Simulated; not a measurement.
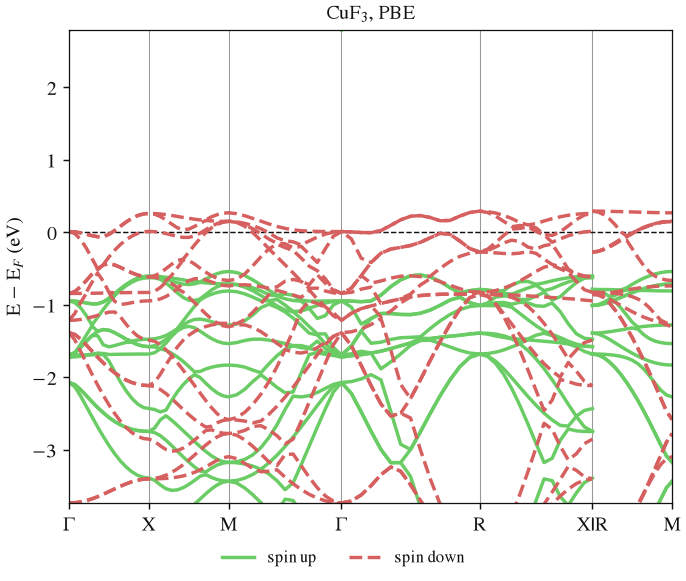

Band structure. Energies are counted from the Fermi level.

Structure: CuF$_{3}$, space group Pm-3m (No. 221), 4 atoms in the cell.

Computed with an electronic-structure code: DFT PBE, scalar-relativistic, plane waves, PAW, spin-polarised, 14×14×14 k mesh, 420 eV cutoff.

> Metal or insulator? Look at both spins.

A half-metal: spin-down bands cross the Fermi level, while the spin-up bands leave a gap of 3.33 eV along the path around it. The cell's moment is 2.0 μB, a whole number as a half-metal requires.

> Which levels at M lie nearest to the Fermi level?

At M the nearest levels lie 0.54 eV below and 0.15 eV above the Fermi level.

The structure is an invented one, so it need not be a known or stable phase.

Time and hardware: the run behind this (4 atoms in its input, 2 SCF iterations) took 38 s of wall time on one thread of AMD EPYC 7R43 (Zen 3), with a peak memory of 0.5 GiB. The host was shared, so the time is rough. The program was a development build.
